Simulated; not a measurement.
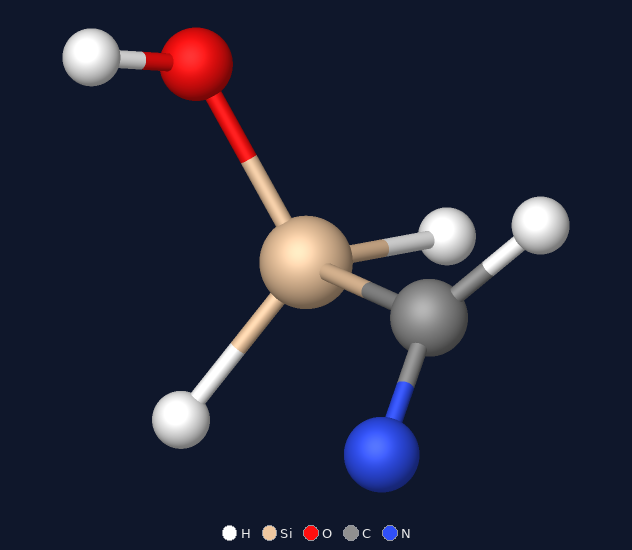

Charge 0, doublet. Sticks follow a distance rule. Harmonic vibrations computed with UKS PBE0-D4/def2-TZVP at a stationary point of the same level.

Minimum or transition state?

A minimum: no imaginary frequency, and the lowest mode lies at 58 cm⁻¹.

How many vibrational modes are there, and where do they lie?

18 modes: 58, 212, 248, 284, 549, 671, 698, 760, 840, 892, 918, 954, 1100, 1733, 2247, 2260, 2920, 3920 cm⁻¹.

The PBE0-D4/def2-TZVP vibrational analysis behind this (8 atoms in its input) took 69 s (wall time) on 4 threads of Arm Neoverse V1. The host was shared with other jobs. The program was a development build.
